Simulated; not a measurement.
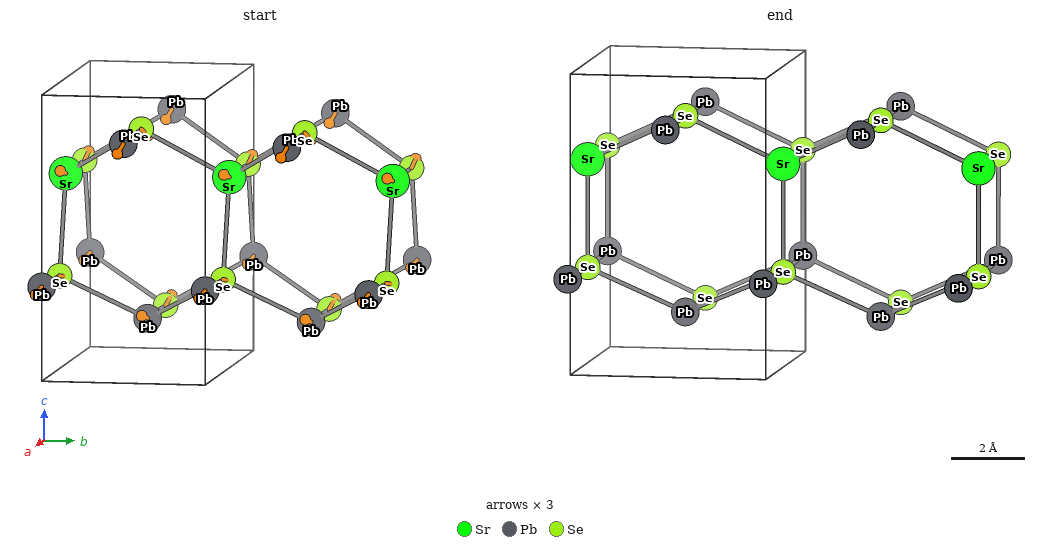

The structure of crystalline SrPb3Se4 (built on the MgZn3S4-6 type type) before (left) and after (right) a relaxation, at one scale. The orange arrows give the displacements (the part carried along by the change of the cell is left out), 3 times their true length.

The picture is a ball-and-stick view of the cell of the calculation, repeated 1 × 2 × 1 with one cell outlined, seen slightly off an axis.

All numbers below come from an electronic-structure code, DFT, PBEsol, plane waves, PAW. Set-up: plane-wave cutoff 420 eV; k-point mesh 4 × 6 × 4; occupations fermi dirac; smearing width 0.03 eV; no spin polarisation; cell and atoms relaxed; force threshold 0.01 eV/Å; at most 120 steps.

Q: What changed between the two?

A: The run was cut off at its time limit before the relaxation converged, so the last structure is only a point on the way. The atom that moves furthest relative to the cell is a Se atom (0.45 Å roughly along [−3 0 −1]). By element the largest moves are Se 0.45 Å, Pb 0.41 Å, Sr 0.39 Å. The volume changes by +3.3 %, with a 7.466 → 6.136 Å (−17.8 %), b 4.559 → 5.449 Å (+19.5 %), c 7.916 → 8.326 Å (+5.2 %). Among the contacts that change: Pb–Se 4.712 → 3.040 Å, Pb–Se 4.685 → 3.051 Å, Se–Sr 4.574 → 3.069 Å, Pb–Se 2.755 → 3.096 Å. New near contacts form, among them: Pb–Se (4.68 → 3.05 Å), Pb–Se (4.70 → 3.04 Å), Pb–Se (4.71 → 3.04 Å), Se–Sr (4.57 → 3.07 Å). Bond angles that change, for instance: Se–Sr–Se 106.5° → 130.2°, Sr–Se–Sr 106.5° → 130.2°, Pb–Se–Pb 110.9° → 133.6°. The space group stays Pm (No. 6). The energy falls by 1.849 eV per cell of the calculation in 14 accepted moves (15 points after the start). The largest force component goes from 0.29 to 0.013 eV/Å. The pressure goes from 6.80 to 0.01 GPa. The line search rejected the trial step at point 7 of the run, counted from 0. The run took 5.8 min on 4 threads of Arm Neoverse V2, on a shared host, peak memory 1 GiB.
